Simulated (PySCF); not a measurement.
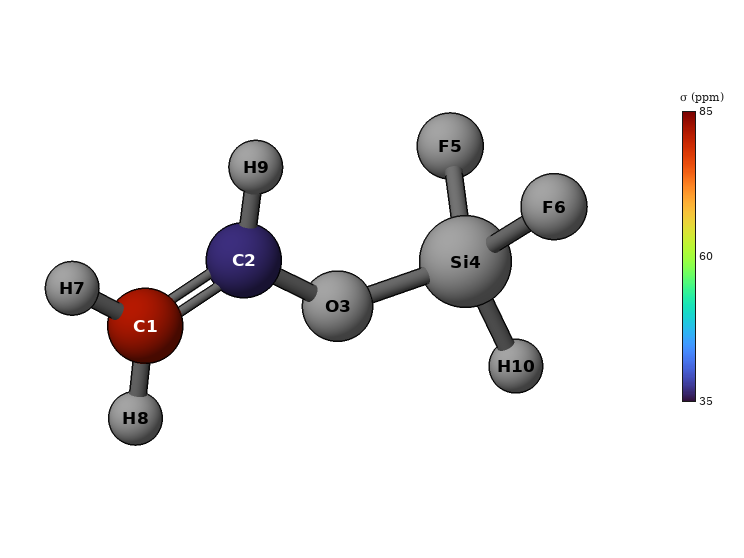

Atoms are coloured by their isotropic NMR shieldings (C only, the others grey). Geometry: an image of a reaction path computed with GFN2-xTB, not a minimum. Properties computed with GIAO PBE0/pcSseg-1 NMR shielding, non-relativistic, gas phase (PySCF 2.14.0).

List the isotropic NMR shieldings of the C atoms.

```json
{"atom": "C1", "σ (ppm)": "81.5"}
{"atom": "C2", "σ (ppm)": "36.8"}
```

Cost: the PBE0/pcSseg-1 NMR shielding run behind this (10 atoms in its input) took 21 s (wall time) on one thread (processor not recorded).
